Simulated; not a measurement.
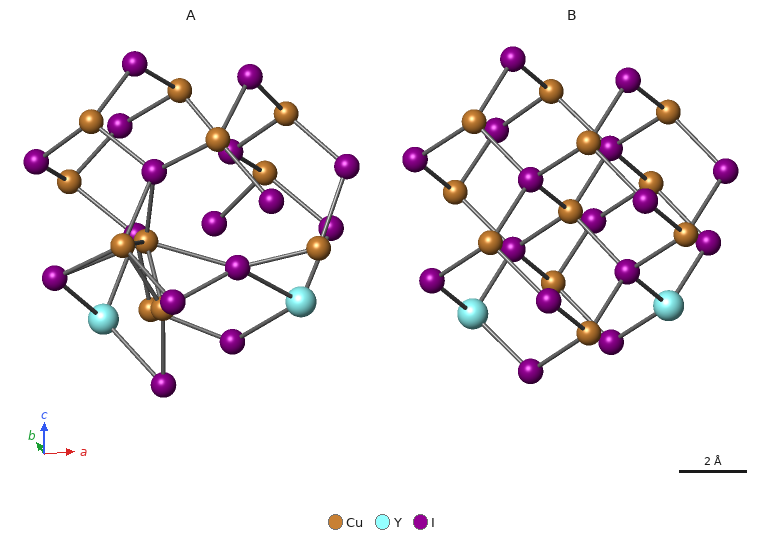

Two geometries of a defect cell of composition Cu$_{30}$Y$_{2}$I$_{32}$, drawn at one scale. One is the start of a relaxation, the other its converged end. A ball-and-stick model of the atoms within 5.0 Å of the atom that moves most (axes of the cell of the calculation (origin shifted)), seen slightly off an axis.

All numbers below come from DFT, PBEsol, PAW, plane waves. Set-up: plane-wave cutoff 420 eV; k-point mesh 1 × 1 × 1; mesh shifted by (0.25, 0.25, 0.25); no spin polarisation; atoms relaxed in a fixed cell; force threshold 0.03 eV/Å; at most 80 steps.

Question: Which one is relaxed?

Answer: Structure A is the relaxed one. Over 34 geometry steps the energy falls by 9.160 eV per cell of the calculation. The largest force component goes from 2.6 to 0.029 eV/Å. The atom that moves furthest is a Cu atom (1.74 Å along [−2 −1 −1]). By element the largest moves are Cu 1.74 Å, I 0.63 Å, Y 0.47 Å. The cell stays as it was. Among the contacts that change: Cu–Cu 4.233 → 2.369 Å, Cu–I 4.966 → 3.135 Å, Cu–Cu 4.195 → 2.509 Å, Cu–I 2.566 → 4.195 Å. New bonds form, among them: Cu–Cu (4.19 → 2.57 Å), Cu–Cu (4.20 → 2.51 Å), Cu–Cu (4.23 → 2.37 Å), Cu–I (4.97 → 3.13 Å). Bonds break, among them: Cu–I (2.56 → 3.69 Å), Cu–I (2.57 → 4.19 Å), Cu–I (2.61 → 3.40 Å). Bond angles that change, for instance: Cu–I–Cu 110.0° → 58.5°, Cu–I–Y 108.4° → 61.8°, Cu–I–Y 110.2° → 63.8°. Cost: 44 s on 1 × NVIDIA GB200 with 8 threads of Arm Neoverse-V2, peak memory 2.2 GiB.
